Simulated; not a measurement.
# AlH2F: from a guess to a relaxed structure, part 2 of 3

Where does this trial cell of AlH2F go when cell and atoms are let free?

DFT PBE, scalar-relativistic, plane waves, PAW. The steps go on from the part before.

**4. Coarse relaxation**

Contents of input.yaml:

```yaml
crystal:
  lattice:
    - [3.60838017, 0.0, 0.0]
    - [0.0, 3.60838017, 0.0]
    - [0.0, 0.0, 3.11085875]
  atoms:
    - { symbol: Al, position: [0.0, 0.0, 0.0] }
    - { symbol: H, position: [0.5, 0.0, 0.0] }
    - { symbol: H, position: [0.0, 0.5, 0.0] }
    - { symbol: F, position: [0.5, 0.5, 0.5] }
basis:
  ecutwfc: 420
kpoints:
  mp_grid: { grid: [6, 6, 6] }
hamiltonian:
  xc: pbe
scf:
  occupations: { method: gaussian, width: 0.1 }
  lower_state_search: "off"
output:
  forces: true
  stress: true
  eigenvalues: true
relax:
  adjacent_minimum: "off"
  f_tol: 0.04
  max_steps: 70
  cell: { stress_tol: 0.4 }
```

Launch:

```sh
> dft run input.yaml --threads 1 --pin off --max-ram 2560MiB --backend cpu --events-out ev --progress --plain --runs-dir out
```

Standard output:

```text
Warning: RAYON_NUM_THREADS=1 ignored (pool sized by the plan → 1); use --threads N
Engine: dft, x86_64-unknown-linux-gnu
Pseudopotentials: kind: paw
Pseudopotential: Al, paw, valence charge 3, recommended cutoff 420 eV (normal), Al.paw
Pseudopotential: H, paw, valence charge 1, recommended cutoff 420 eV (normal), H.paw
Pseudopotential: F, paw, valence charge 7, recommended cutoff 420 eV (normal), F.paw
Functional definition: PBE
  parameter kappa = 0.804
  parameter beta = 0.06672455060314922
  exchange = pbe_x(kappa = kappa, mu = beta*pi^2/3)
  correlation = pbe_c(beta = beta)
Crystal: 4 atoms, lattice volume = 40.505 Å³
Basis set: ecut = 420 eV, 771 PW (Γ), exchange–correlation on 50×50×48 points (8 copies of the dense FFT grid, shifted against one another)
Bands: 10, of which v1, the nominal top of the filled ones, is band 6 counted from 1 (5 counted from 0)
Symmetry: 16 space group operations
Space group: P4/mmm (ITA 123), of the structure as read, at distance tolerance 3.4e-5 Å
k-points: 40 of 216
Non-local potential: Al, projectors of the file, l = 0: 2, l = 1: 2, l = 2: 1
Non-local potential: H, projectors of the file, l = 0: 2, l = 1: 1
Non-local potential: F, projectors of the file, l = 0: 2, l = 1: 2, l = 2: 1
PAW form: soft (Blöchl's): semilocal exchange-correlation on the pseudo side does not see the compensation charge
PAW one-centre angular grid: Al, 110 points (default); XC on 64 Gauss nodes
PAW one-centre angular grid: H, 110 points (default); XC on 64 Gauss nodes
PAW one-centre angular grid: F, 110 points (default); XC on 64 Gauss nodes
Initial density: superposition of atomic densities (neutral atoms: chi_scale 0, normalization atom), corrected by the library's trained network
Initial wavefunctions: pseudopotential atomic-orbital guess
Functional: x = pbe(κ = 0.804, μ = 0.2195149727645171), c = pbe(β = 0.06672455060314922)
SCF iter   1: F=—  HF=-1375.166911 eV  |F-HF|=—  |Δ(HF+E_count)|=         —  Δρ=3.91e-3  dr2=5.10e-3  ethr=1.77e-3  ⟨swp⟩=5.3  Hψ=2692  notcnv=0
preconditioner: auto → none  [metal: Δε(μ)=0.066 eV  Ē_g=11.768 eV  σ=0.100 eV  W_gap=0.34  n_scr=6 (ndim 8)  ℏωp=20.2 eV  f_vac=0.000  D(μ)=1.17/eV (n_scr^D=6)  sad-step TF]
SCF iter   2: F=—  HF=-1375.167183 eV  |F-HF|=—  |Δ(HF+E_count)|=   2.72e-4  Δρ=2.21e-3  dr2=2.60e-3  ethr=4.25e-5  ⟨swp⟩=1.4  Hψ=758  notcnv=0
SCF iter   3: F=—  HF=-1375.167411 eV  |F-HF|=—  |Δ(HF+E_count)|=   2.28e-4  Δρ=4.79e-4  dr2=1.04e-4  ethr=2.17e-5  ⟨swp⟩=2.5  Hψ=588  notcnv=0
SCF iter   4: F=—  HF=-1375.167400 eV  |F-HF|=—  |Δ(HF+E_count)|=   1.12e-5  Δρ=1.18e-4  dr2=6.18e-6  ethr=8.68e-7  ⟨swp⟩=1.8  Hψ=540  notcnv=0
SCF iter   5: F=—  HF=-1375.167383 eV  |F-HF|=—  |Δ(HF+E_count)|=   1.69e-5  Δρ=2.26e-5  dr2=2.24e-7  ethr=5.15e-8  ⟨swp⟩=2.0  Hψ=590  notcnv=0
SCF iter   6: F=-1375.167383 eV  HF=-1375.167383 eV  |F-HF|=2.52e-9  |Δ(HF+E_count)|=   5.82e-8  Δρ=4.47e-6  dr2=8.31e-9  ethr=8.33e-10  ⟨swp⟩=4.9  Hψ=1862  notcnv=0
SCF 1 converged in 6 iterations: F = -1375.167383 eV  dr2 = 8.31e-9
relax step   1: F+E_penalty+E_count = -1375.16738335 eV  Δ(F+E_penalty+E_count) = +0.000e0 eV  max|allowed force component| = 1.328e-28 eV/Å  Δτ_max = 0.0000 Å  P = -6.255 GPa  Ω = 40.505 Å³  (6 SCF iters, dr2 threshold 1.00e-7 eV, accepted)
Crystal: 4 atoms, lattice volume = 39.226 Å³
Basis set: ecut = 420 eV, 767 PW (Γ), exchange–correlation on 50×50×48 points (8 copies of the dense FFT grid, shifted against one another)
Initial density: handed on by an earlier stage of this run
Initial wavefunctions: those handed on with the density
iter 1 solved again at ethr=8.10e-4 eV; its pass at ethr=3.10e-3 eV (dr2=9.73e-2 eV) is discarded
SCF iter   1: F=—  HF=-1375.641209 eV  |F-HF|=—  |Δ(HF+E_count)|=         —  Δρ=1.57e-2  dr2=9.76e-2  ethr=8.10e-4  ⟨swp⟩=1.0  Hψ=3213  notcnv=0
preconditioner: auto → none  [metal: Δε(μ)=0.051 eV  Ē_g=12.257 eV  σ=0.100 eV  W_gap=0.28  n_scr=6 (ndim 8)  ℏωp=20.5 eV  f_vac=0.000  D(μ)=0.64/eV (n_scr^D=0)]
SCF iter   2: F=—  HF=-1375.615736 eV  |F-HF|=—  |Δ(HF+E_count)|=   2.55e-2  Δρ=6.38e-3  dr2=1.51e-2  ethr=8.10e-4  ⟨swp⟩=1.9  Hψ=487  notcnv=0
SCF iter   3: F=—  HF=-1375.611702 eV  |F-HF|=—  |Δ(HF+E_count)|=   4.03e-3  Δρ=6.20e-4  dr2=1.01e-4  ethr=1.26e-4  ⟨swp⟩=2.0  Hψ=533  notcnv=0
SCF iter   4: F=—  HF=-1375.611924 eV  |F-HF|=—  |Δ(HF+E_count)|=   2.23e-4  Δρ=1.54e-4  dr2=5.69e-6  ethr=8.41e-7  ⟨swp⟩=2.5  Hψ=623  notcnv=0
iter 5 did not close the SCF: its close was put off for the readings that it lacked (scf_convergence_deferred on its scf_iter line)
SCF iter   5: F=-1375.611928 eV  HF=-1375.611928 eV  |F-HF|=1.41e-8  |Δ(HF+E_count)|=   3.13e-6  Δρ=1.05e-5  dr2=3.26e-8  ethr=4.74e-8  ⟨swp⟩=2.8  Hψ=615  notcnv=0
SCF iter   6: F=-1375.611928 eV  HF=-1375.611928 eV  |F-HF|=5.62e-10  |Δ(HF+E_count)|=   2.99e-8  Δρ=1.69e-6  dr2=1.04e-9  ethr=2.72e-10  ⟨swp⟩=1.7  Hψ=1334  notcnv=0
the search or the solves at the SCF's close seem to have found levels that the self-consistency loop had missed (the run counts 1). By its estimate they hold under 1e-12 electrons; where the run keeps them, the occupations were computed again with them
SCF 2 converged in 6 iterations: F = -1375.611928 eV  dr2 = 1.04e-9
relax step   2: F+E_penalty+E_count = -1375.61192757 eV  Δ(F+E_penalty+E_count) = -4.445e-1 eV  max|allowed force component| = 5.591e-29 eV/Å  Δτ_max = 0.0000 Å  P = -4.043 GPa  Ω = 39.226 Å³  energy of the carried Pulay correction = +3.111e-3 eV  (6 SCF iters, dr2 threshold 4.00e-7 eV, accepted)
Crystal: 4 atoms, lattice volume = 37.802 Å³
Basis set: ecut = 420 eV, 739 PW (Γ), exchange–correlation on 50×50×48 points (8 copies of the dense FFT grid, shifted against one another)
iter 1 solved again at ethr=6.63e-4 eV; its pass at ethr=3.10e-3 eV (dr2=7.95e-2 eV) is discarded
SCF iter   1: F=—  HF=-1376.013417 eV  |F-HF|=—  |Δ(HF+E_count)|=         —  Δρ=1.57e-2  dr2=7.97e-2  ethr=6.63e-4  ⟨swp⟩=1.0  Hψ=3219  notcnv=0
preconditioner: auto → none  [metal: Δε(μ)=0.072 eV  Ē_g=12.699 eV  σ=0.100 eV  W_gap=0.37  n_scr=6 (ndim 8)  ℏωp=20.9 eV  f_vac=0.000  D(μ)=0.49/eV (n_scr^D=0)]
SCF iter   2: F=—  HF=-1375.991752 eV  |F-HF|=—  |Δ(HF+E_count)|=   2.17e-2  Δρ=6.73e-3  dr2=1.42e-2  ethr=6.63e-4  ⟨swp⟩=1.8  Hψ=445  notcnv=0
SCF iter   3: F=—  HF=-1375.988128 eV  |F-HF|=—  |Δ(HF+E_count)|=   3.62e-3  Δρ=5.70e-4  dr2=9.07e-5  ethr=1.18e-4  ⟨swp⟩=2.1  Hψ=534  notcnv=0
SCF iter   4: F=—  HF=-1375.988375 eV  |F-HF|=—  |Δ(HF+E_count)|=   2.47e-4  Δρ=2.40e-4  dr2=1.34e-5  ethr=7.56e-7  ⟨swp⟩=2.2  Hψ=623  notcnv=0
SCF iter   5: F=—  HF=-1375.988375 eV  |F-HF|=—  |Δ(HF+E_count)|=   2.45e-7  Δρ=4.47e-5  dr2=6.60e-7  ethr=1.12e-7  ⟨swp⟩=2.4  Hψ=651  notcnv=0
SCF iter   6: F=-1375.988375 eV  HF=-1375.988375 eV  |F-HF|=4.04e-9  |Δ(HF+E_count)|=   9.90e-9  Δρ=6.17e-6  dr2=1.03e-8  ethr=3.33e-9  ⟨swp⟩=5.2  Hψ=1940  notcnv=0
SCF 3 converged in 6 iterations: F = -1375.988375 eV  dr2 = 1.03e-8
relax step   3: F+E_penalty+E_count = -1375.98837544 eV  Δ(F+E_penalty+E_count) = -3.764e-1 eV  max|allowed force component| = 2.613e-30 eV/Å  Δτ_max = 0.0000 Å  P = -1.460 GPa  Ω = 37.802 Å³  energy of the carried Pulay correction = +6.760e-3 eV  (6 SCF iters, dr2 threshold 4.00e-7 eV, accepted)
[... from here on, the SCF cycles and remarks between the steps are left out ...]
relax step   4: F+E_penalty+E_count = -1376.20997648 eV  Δ(F+E_penalty+E_count) = -2.216e-1 eV  max|allowed force component| = 4.487e-30 eV/Å  Δτ_max = 0.0000 Å  P = +0.815 GPa  Ω = 36.987 Å³  energy of the carried Pulay correction = +8.773e-3 eV  (6 SCF iters, dr2 threshold 4.00e-7 eV, accepted)
relax step   5: F+E_penalty+E_count = -1376.27741937 eV  Δ(F+E_penalty+E_count) = -6.744e-2 eV  max|allowed force component| = 1.178e-29 eV/Å  Δτ_max = 0.0000 Å  P = -0.249 GPa  Ω = 37.539 Å³  energy of the carried Pulay correction = +6.856e-3 eV  (6 SCF iters, dr2 threshold 4.00e-7 eV, accepted)
relax step   6: F+E_penalty+E_count = -1376.28013060 eV  Δ(F+E_penalty+E_count) = -2.711e-3 eV  max|allowed force component| = 2.397e-30 eV/Å  Δτ_max = 0.0000 Å  P = -0.280 GPa  Ω = 37.582 Å³  energy of the carried Pulay correction = +6.650e-3 eV  (6 SCF iters, dr2 threshold 4.00e-7 eV, accepted)
relax step   7: F+E_penalty+E_count = -1376.28091580 eV  Δ(F+E_penalty+E_count) = -7.852e-4 eV  max|allowed force component| = 1.692e-28 eV/Å  Δτ_max = 0.0000 Å  P = +0.375 GPa  Ω = 37.302 Å³  energy of the carried Pulay correction = +7.479e-3 eV  (6 SCF iters, dr2 threshold 4.00e-7 eV, accepted)
relax step   8: F+E_penalty+E_count = -1376.36172650 eV  Δ(F+E_penalty+E_count) = -8.081e-2 eV  max|allowed force component| = 1.502e-28 eV/Å  Δτ_max = 0.0000 Å  P = +2.459 GPa  Ω = 37.302 Å³  stress off target by 6.42e0 GPa  SCF on the basis re-selected at this cell (its energy is not comparable with the rows above)  (6 SCF iters)
relax step   9: F+E_penalty+E_count = -1376.38836493 eV  Δ(F+E_penalty+E_count) = -2.664e-2 eV  max|allowed force component| = 1.882e-28 eV/Å  Δτ_max = 0.0000 Å  P = +0.808 GPa  Ω = 38.510 Å³  energy of the carried Pulay correction = -3.603e-3 eV  (6 SCF iters, dr2 threshold 4.00e-7 eV, accepted)
relax step  10: F+E_penalty+E_count = -1376.38823830 eV  Δ(F+E_penalty+E_count) = +1.266e-4 eV  max|allowed force component| = 5.685e-29 eV/Å  Δτ_max = 0.0000 Å  P = -0.338 GPa  Ω = 39.280 Å³  energy of the carried Pulay correction = -5.818e-3 eV  (6 SCF iters, dr2 threshold 4.00e-7 eV, accepted)
relax step  11: F+E_penalty+E_count = -1376.38915500 eV  Δ(F+E_penalty+E_count) = -9.167e-4 eV  max|allowed force component| = 2.367e-30 eV/Å  Δτ_max = 0.0000 Å  P = +0.000 GPa  Ω = 39.063 Å³  energy of the carried Pulay correction = -5.201e-3 eV  (6 SCF iters, dr2 threshold 4.00e-7 eV, accepted)
relax step  12: F+E_penalty+E_count = -1376.39721375 eV  Δ(F+E_penalty+E_count) = -8.059e-3 eV  max|allowed force component| = 2.397e-30 eV/Å  Δτ_max = 0.0000 Å  P = +0.318 GPa  Ω = 39.063 Å³  stress off target by 5.85e-1 GPa  SCF on the basis re-selected at this cell (its energy is not comparable with the rows above)  (6 SCF iters)
relax step  13: F+E_penalty+E_count = -1376.39696627 eV  Δ(F+E_penalty+E_count) = +2.475e-4 eV  max|allowed force component| = 1.183e-29 eV/Å  Δτ_max = 0.0000 Å  P = +0.043 GPa  Ω = 39.277 Å³  energy of the carried Pulay correction = -6.051e-4 eV  (6 SCF iters, dr2 threshold 4.00e-7 eV, accepted)
iter 1 solved again at ethr=8.95e-8 eV; its pass at ethr=3.10e-3 eV (dr2=1.07e-5 eV) is discarded
SCF iter   1: F=—  HF=-1376.397325 eV  |F-HF|=—  |Δ(HF+E_count)|=         —  Δρ=1.07e-4  dr2=2.25e-7  ethr=8.95e-8  ⟨swp⟩=2.7  Hψ=3777  notcnv=0
preconditioner: auto → none  [insulator: Δε(μ)=0.503 eV  Ē_g=12.847 eV  σ=0.100 eV  W_gap=1.00  n_scr=6 (ndim 8)  ℏωp=20.5 eV  f_vac=0.000  D(μ)=0.00/eV (n_scr^D=0)  ε∞_Penn≈3.6]
SCF iter   2: F=—  HF=-1376.397561 eV  |F-HF|=—  |Δ(HF+E_count)|=   2.35e-4  Δρ=5.17e-5  dr2=4.18e-8  ethr=1.87e-9  ⟨swp⟩=2.0  Hψ=615  notcnv=0
iter 3 did not close the SCF: its close was put off for the readings that it lacked (scf_convergence_deferred on its scf_iter line)
SCF iter   3: F=-1376.397578 eV  HF=-1376.397577 eV  |F-HF|=7.92e-7  |Δ(HF+E_count)|=   1.65e-5  Δρ=1.11e-5  dr2=1.74e-9  ethr=3.48e-10  ⟨swp⟩=2.6  Hψ=619  notcnv=0
iter 4 did not close the SCF: its close was put off for the readings that it lacked (scf_convergence_deferred on its scf_iter line)
SCF iter   4: F=-1376.397578 eV  HF=-1376.397578 eV  |F-HF|=2.96e-10  |Δ(HF+E_count)|=   7.92e-7  Δρ=4.50e-7  dr2=3.47e-11  ethr=1.45e-11  ⟨swp⟩=2.2  Hψ=630  notcnv=0
iter 5 did not close the SCF: its close was put off for the readings that it lacked (scf_convergence_deferred on its scf_iter line)
SCF iter   5: F=-1376.397578 eV  HF=-1376.397578 eV  |F-HF|=6.82e-13  |Δ(HF+E_count)|=  3.05e-10  Δρ=3.13e-8  dr2=1.92e-13  ethr=1.00e-12  ⟨swp⟩=2.0  Hψ=563  notcnv=0
SCF iter   6: F=-1376.397578 eV  HF=-1376.397578 eV  |F-HF|=2.27e-13  |Δ(HF+E_count)|=  2.27e-13  Δρ=5.76e-9  dr2=6.21e-15  ethr=1.00e-12  ⟨swp⟩=1.0  Hψ=960  notcnv=0
SCF 14 converged in 6 iterations: F = -1376.397578 eV  dr2 = 6.21e-15
relax step  14: F+E_penalty+E_count = -1376.39757785 eV  Δ(F+E_penalty+E_count) = -6.116e-4 eV  max|allowed force component| = 9.417e-30 eV/Å  Δτ_max = 0.0000 Å  P = +0.052 GPa  Ω = 39.277 Å³  stress off target by 8.14e-2 GPa  SCF on the basis re-selected at this cell (its energy is not comparable with the rows above)  (6 SCF iters)
basis re-selected at this cell: Δ(F+E_penalty+E_count) = -6.116e-4 eV, ΔP = +0.009 GPa vs the last step (what re-selecting the basis moved, of the pressure what is left beyond the Pulay correction that the steps carried, after the strain that the cell walked since its last selection, with what the two solves' SCF thresholds leave and, on support functions, any second-order correction that the steps lacked; it is no measure of the basis error at this ecutwfc). This SCF's stress stands 8.14e-2 GPa from its target on what of the cell is left free (relax.cell.stress_tol is 4.00e-1 GPa) and its largest allowed force component is 9.42e-30 eV/Å (relax.f_tol is 4.00e-2 eV/Å): within both
SCF converged after 6 iterations
Free energy (F): -1376.397578 eV
Harris-Foulkes:  -1376.397578 eV  (|F-HF|=2.27e-13)
Internal energy: -1376.397576 eV  (E = F + TS)
E sigma→0 (E₀):  -1376.397577 eV
Entropy (-TS):   -0.000001 eV (-0.000 meV/atom)
Fermi energy:    1.821361 eV
--- Per-component energies (eV) ---
  E_band       = -44.352612
  E_kinetic    = 257.711091
  E_local      = -725.245542  (includes V_loc(G=0)·N_el)
  E_nonlocal   = 86.154777
  E_hartree    = 280.984459
  E_xc         = -137.658394
  E_vxc        = -154.575750  (∫ρ·V_xc dr)
  E_paw        = -668.299048  (= ΣΔE_a)
  E_vpaw       = -70.365350  (= ΣTr[D̂ρ^β])
  E_aug_tail   = -0.000758  (compensation charges beyond the density's cutoff)
  E_ewald      = -470.044161
  E_smearing   = -0.000001  (= −TS)
  E_closure    = 0.000000  (closes the sum)
  Σ components = -1376.397578   (vs F -1376.397578, Δ=0.00e0)
--- Forces (eV/Å), atoms counted from 1 ---
  atom   1  Al    -0.00000000    -0.00000000     0.00000000
  atom   2  H      0.00000000     0.00000000     0.00000000
  atom   3  H      0.00000000     0.00000000     0.00000000
  atom   4  F      0.00000000     0.00000000     0.00000000
  max |Σ_I F_I| component: 1.30e-29 eV/Å
--- Stress (GPa, compression-positive) ---
        0.036587       0.000000       0.000000
        0.000000       0.036587       0.000000
        0.000000       0.000000       0.081378
  P = ⅓ Tr σ = 0.0515 GPa (0.515 kbar)
--- Band table (eV; the first three rows and the last of 40) ---
  k-point 0: bands = ["-18.0643", "-6.2835", "-0.0917", "0.7911", "0.7911", "1.4646", "7.6218", "7.9212", "9.6130", "9.6130"]
  k-point 1: bands = ["-18.0531", "-6.3836", "0.1670", "0.8110", "0.8110", "1.4889", "5.8939", "9.5596", "9.5596", "9.8396"]
  k-point 2: bands = ["-18.0305", "-6.5739", "0.8132", "0.8506", "0.8506", "1.5372", "4.3343", "9.4495", "9.4495", "11.8937"]
  k-point 39: bands = ["-17.8141", "-1.9660", "-1.9660", "-0.1092", "-0.1092", "0.1035", "3.0322", "6.6031", "9.3065", "12.1634"]
--- Relaxed structure (11 steps of the walk, 11 accepted, 3 SCFs on fresh bases) ---
  F+E_penalty+E_count = -1376.39757785 eV   max|allowed force component| = 9.417e-30 eV/Å   (the final SCF, on the basis selected at the relaxed cell)
  cell:  # Å, volume = 39.2768 Å³
    - [3.1647063469287846, -5.039158760583239e-35, 0.0]
    - [-5.039158760583239e-35, 3.1647063469287846, 0.0]
    - [0.0, 0.0, 3.9216527728967367]
  atoms:
    - { symbol: Al, position: [2.78943957781809e-33, 2.34007210929335e-35, 0.0] }
    - { symbol: H, position: [0.5, -6.302223924875484e-35, 0.0] }
    - { symbol: H, position: [-2.2575257866992814e-33, 0.5, 0.0] }
    - { symbol: F, position: [0.5, 0.5, 0.4999999999999999] }
```

Run time: 18 s. Hardware: 1 thread of Intel Xeon Platinum 8259CL at 2.50GHz (Skylake/Cascade Lake), shared host; peak memory 0.37 GiB.

Step by step:

| step | E - E(step 1) (eV/cell) | largest force component (eV/Å) | pressure (GPa) | volume (Å³) |
| --- | --- | --- | --- | --- |
| 1 | 0.0000 | 0.0000 | -6.26 | 40.50 |
| 2 | -0.4445 | 0.0000 | -4.04 | 39.23 |
| 3 | -0.8210 | 0.0000 | -1.46 | 37.80 |
| 4 | -1.0426 | 0.0000 | 0.82 | 36.99 |
| 5 | -1.1100 | 0.0000 | -0.25 | 37.54 |
| 6 | -1.1127 | 0.0000 | -0.28 | 37.58 |
| 7 | -1.1135 | 0.0000 | 0.38 | 37.30 |
| 8 | -1.1943 | 0.0000 | 2.46 | 37.30 |
| 9 | -1.2210 | 0.0000 | 0.81 | 38.51 |
| 10 | -1.2209 | 0.0000 | -0.34 | 39.28 |
| 11 | -1.2218 | 0.0000 | 0.00 | 39.06 |
| 12 | -1.2298 | 0.0000 | 0.32 | 39.06 |
| 13 | -1.2296 | 0.0000 | 0.04 | 39.28 |
| 14 | -1.2302 | 0.0000 | 0.05 | 39.28 |

Step 1 is the start. Steps 8, 12, 14 each repeat the geometry before them on a plane-wave basis chosen anew, so the energy can jump there without any move.

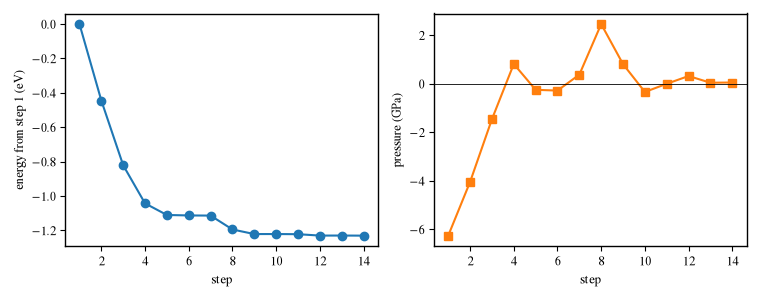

Energy and pressure along the relaxation.

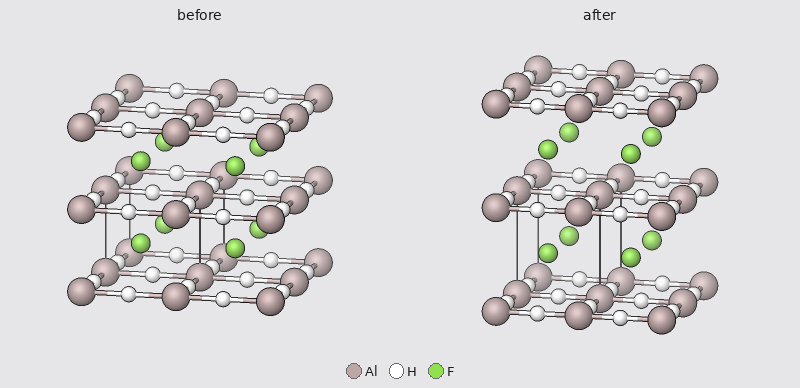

The structure before (left) and after (right) the relaxation, drawn at the same scale.

|  | before | after | change |
| --- | --- | --- | --- |
| a (Å) | 3.608 | 3.165 | -12.3 % |
| b (Å) | 3.608 | 3.165 | -12.3 % |
| c (Å) | 3.111 | 3.922 | +26.1 % |
| volume (Å³/atom) | 10.13 | 9.82 | -3.0 % |
| shortest distance (Å) | 1.804 | 1.582 | -12.3 % |
| space group (0.01 Å) | P4/mmm | P4/mmm | same |

Forces and stress were held to the start's 16 operations: a distortion of lower symmetry was not tested.

[end of part 2 of 3]
